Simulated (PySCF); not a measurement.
**C4H13InO: density, localisation and related maps**

```xyz
19

In   -0.0805    0.1582   -2.5705
O     0.5508   -0.1365   -0.3113
C     0.2362   -1.3243    0.4075
C    -1.2514   -1.4984    0.6111
C     1.1145    0.9456    0.4144
C     0.1208    1.6631    1.3001
H     0.7763   -1.3032    1.3696
H     0.6423   -2.1636   -0.1794
H    -1.6809   -0.6835    1.2108
H    -1.7720   -1.5242   -0.3578
H    -1.4495   -2.4502    1.1272
H     1.9742    0.5696    0.9983
H     1.5158    1.6262   -0.3514
H    -0.2474    1.0186    2.1126
H     0.5994    2.5398    1.7623
H    -0.7413    2.0110    0.7117
H     1.4186    0.9187   -3.0253
H    -1.4710    1.1693   -2.2843
H    -0.3178   -1.5427   -2.8610
```

Geometry: PBE0-D3(BJ)/def2-SVP; core potentials replace the inner electrons of In.

These are results of CAM-B3LYP/def2-SVPD, SCF density, gas phase, scalar-relativistic core potentials on the heavy atoms (PySCF), not measurements.

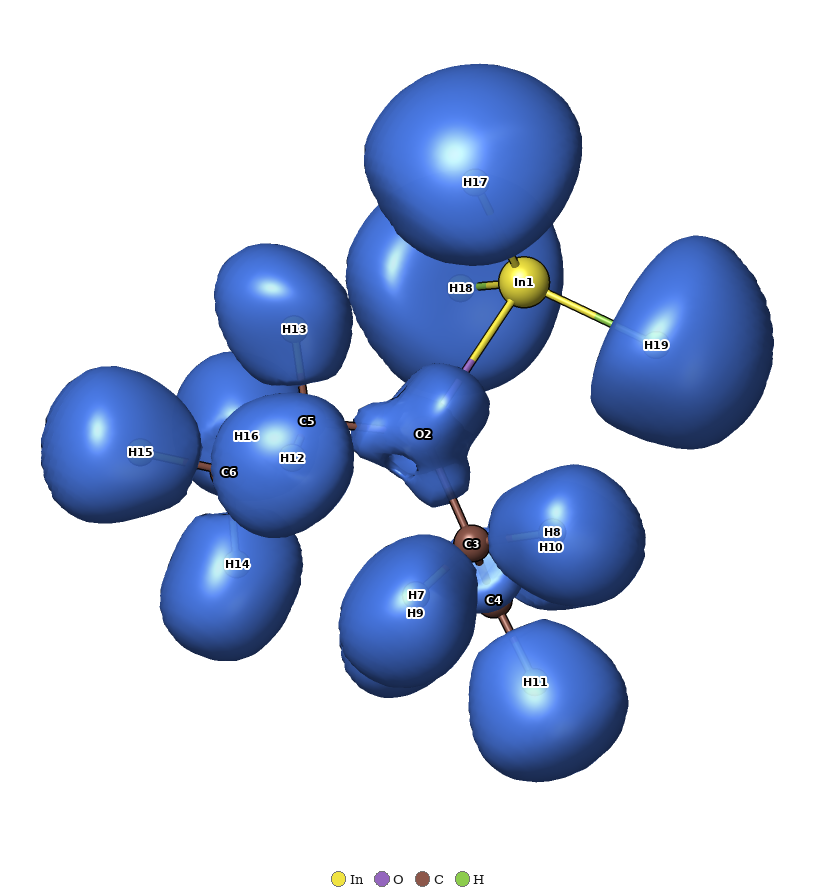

Figure 1. Isosurface of the ELF at 0.75 (blue), seen at a tilt. Only the valence region is drawn (cores and ρ < 0.01 e/Å³ removed).

Describe the localisation domains.

Answer. The ELF exceeds this value in two regions between bonded C–C atoms (shared pairs), 13 regions around hydrogen nuclei and one region on O in which the atom's valence shell and bonds are merged.


C–O (1.42 Å): the ELF peaks at about 0.90 between the atoms (a shared but strongly polarised pair). C–C (1.51 Å): the ELF peaks at about 0.95 between the atoms: a shared electron pair.

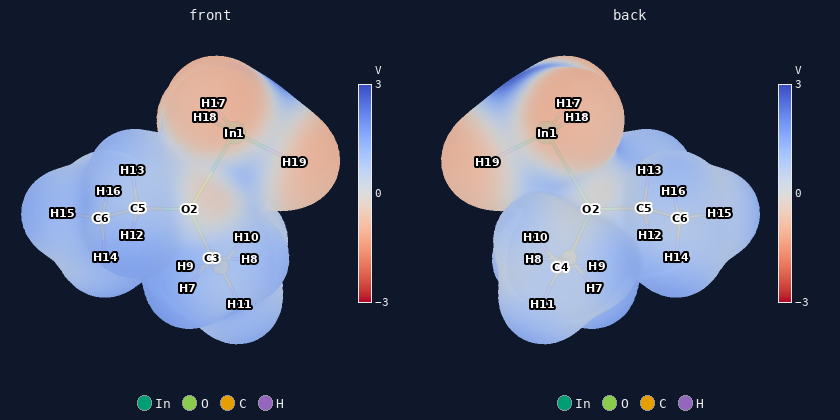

Figure 2. The electrostatic potential painted on the density surface at 0.004 e/bohr³, seen from the front and from behind; red is negative and blue positive.

Where is the surface potential most negative and most positive?

Answer. The most negative region (about −0.9 V, or −21 kcal/mol for a unit charge) lies over H17, H18 and H19, the most positive (about +2.3 V, or +53 kcal/mol for a unit charge) over In1.

How polar is the molecule by this calculation?

Answer. Its dipole moment is 4.24 D.

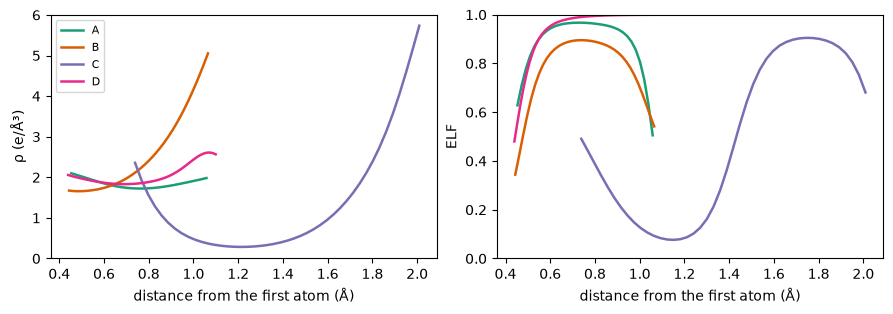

Figure 3. Electron density and electron localisation function along straight lines between neighbouring atoms. The curves leave out the atomic cores.

Which curve belongs to which contact (C–C, C–H, C–O and In–O)? The first atom named is at distance zero.

Answer. Curve A: C–C (1.51 Å): the density is about 1.7 e/Å³ at the midpoint; the ELF peaks at about 0.95 between the atoms; a shared electron pair. Curve B: C–O (1.42 Å): the density is about 2 e/Å³ at the midpoint, with its minimum of 1.7 e/Å³ about 0.5 Å from C; the ELF peaks at about 0.90 between the atoms (a polar covalent bond). Curve C: In–O (2.36 Å): the density is about 0.29 e/Å³ at the midpoint; the ELF peaks at about 0.90 in the valence shell of O, 0.6 Å from its nucleus, and drops to about 0.10 between the two atoms. Curve D: C–H (1.10 Å): ρ at the midpoint is about 1.9 e/Å³; the ELF climbs to about 1 towards the hydrogen, as it does in any bond to H; an ordinary covalent bond to hydrogen.

Timing: a run of the TDDFT CAM-B3LYP/def2-SVPD calculation behind this (19 atoms in its input) needed 67 s (wall time) on one thread of Arm Neoverse V2, with a peak memory of 1.3 GiB. The host was shared with other jobs.
